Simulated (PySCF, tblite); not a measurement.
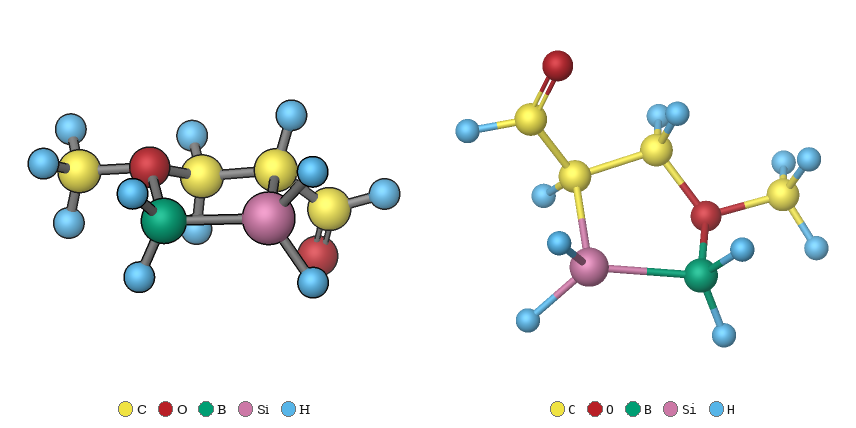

Two views of one molecule.

The geometry was computed by an optimisation with GFN2-xTB. A GFN2-xTB frequency run at this geometry shows a minimum.

Count the atoms of each element.

C4H11BO2Si, 19 atoms: 4 carbon, 11 hydrogen, 1 boron, 2 oxygen and 1 silicon.

How many bonds of each kind are drawn?

7 C–H, 3 C–O, 2 C–C, 2 B–H, 2 Si–H, 1 B–O, 1 B–Si, 1 C–Si.

The parts below concern this one geometry. Atoms keep their numbers from picture to picture.

## Quadrupole coupling

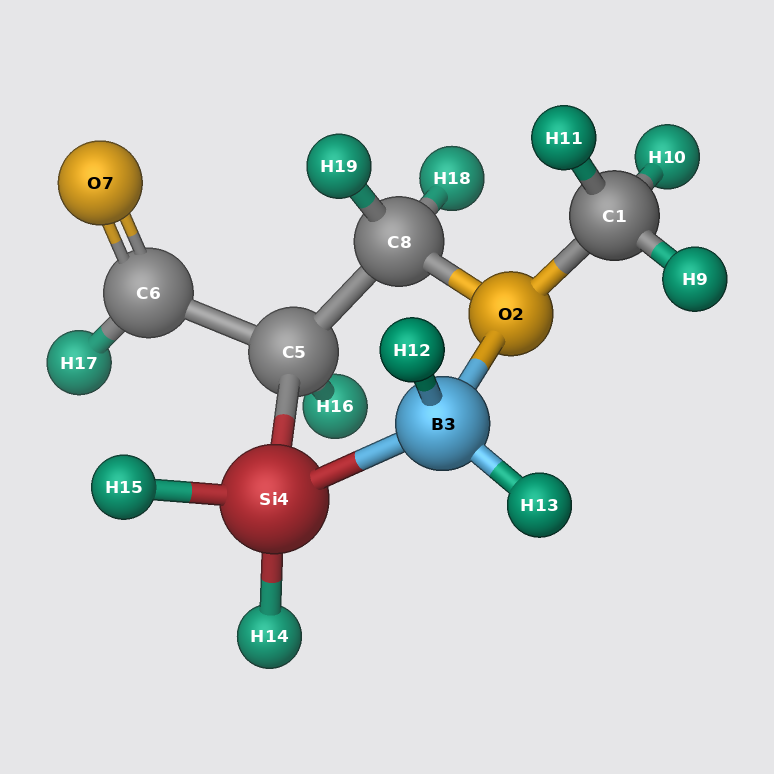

A GFN2-xTB frequency run at this geometry shows a minimum. Electric field gradients from the ground-state density, PBE0/pcSseg-1 (PySCF 2.14.0), non-relativistic apart from any core potentials.

Give the largest field-gradient component, the quadrupole coupling constant and the asymmetry for 17O at O2 (Q = −25.6 mb), 11B at B3 (Q = 40.59 mb), 17O at O7 (Q = −25.6 mb).

```
atom  V_zz (a.u.)  e²qQ/h (MHz)     η
  O2       −1.900         11.43  0.54
  B3        0.359          3.43  0.20
  O7       −1.903         11.45  0.39
```

## Electronic properties

A GFN2-xTB frequency run at this geometry shows a minimum. Method: PBE0/pcSseg-1, gas phase (PySCF 2.14.0).

Computed properties:

- dipole moment: 4.22 D
- HOMO energy (Kohn–Sham orbital): −7.22 eV
- LUMO energy (Kohn–Sham orbital): −0.50 eV
- HOMO–LUMO gap: 6.72 eV

## NMR shielding

The questions are on isotropic NMR shieldings of the O atoms. A GFN2-xTB frequency run at this geometry shows a minimum. Method: GIAO PBE0/pcSseg-1 NMR shielding, non-relativistic, gas phase (PySCF 2.14.0).

List the isotropic NMR shieldings of the O atoms.

```
atom  σ (ppm)
  O2    303.2
  O7   −263.3
```

## Bond orders

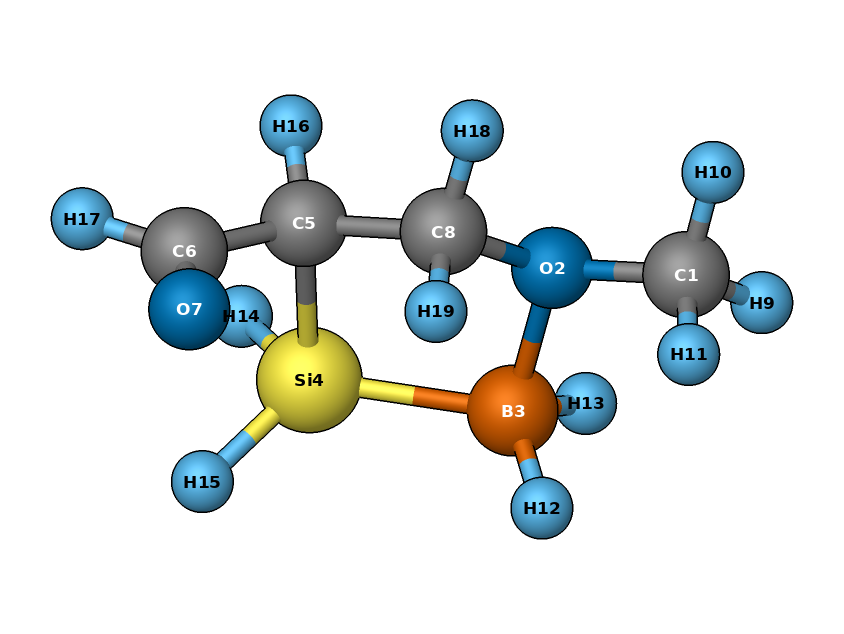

Every bond is drawn as one stick. A GFN2-xTB frequency run at this geometry shows a minimum. Level of theory: PBE0/pcSseg-1 (PySCF 2.14.0).

Which bond between heavy atoms has the highest Mayer bond order?

C6–O7, 1.95, at a length of 1.211 Å.

Which bond between heavy atoms has the lowest Mayer bond order?

O2–B3, 0.47, at 1.645 Å.

List the Mayer bond orders of C1–O2, O2–B3, O2–C8, B3–Si4, Si4–C5, C5–C6, C5–C8, C6–O7 (bonds between heavy atoms, one of each equivalent set).

```
  bond  Mayer order  length (Å)
 C1–O2         0.84       1.414
 O2–B3         0.47       1.645
 O2–C8         0.78       1.433
B3–Si4         0.97       1.970
Si4–C5         0.71       1.983
 C5–C6         1.03       1.457
 C5–C8         1.00       1.511
 C6–O7         1.95       1.211
```

The geometry is semi-empirical. Around B, Si such bond lengths and angles can be off by a tenth of an ångström or more and by several degrees, and values that hang on the shape move with them.

Wall-clock with 19 atoms in the input: PBE0/pcSseg-1 NMR shielding in PySCF, 38 s, on one thread of Arm Neoverse V1. Time covers all that its run computed. The hosts were shared, so times are rough.
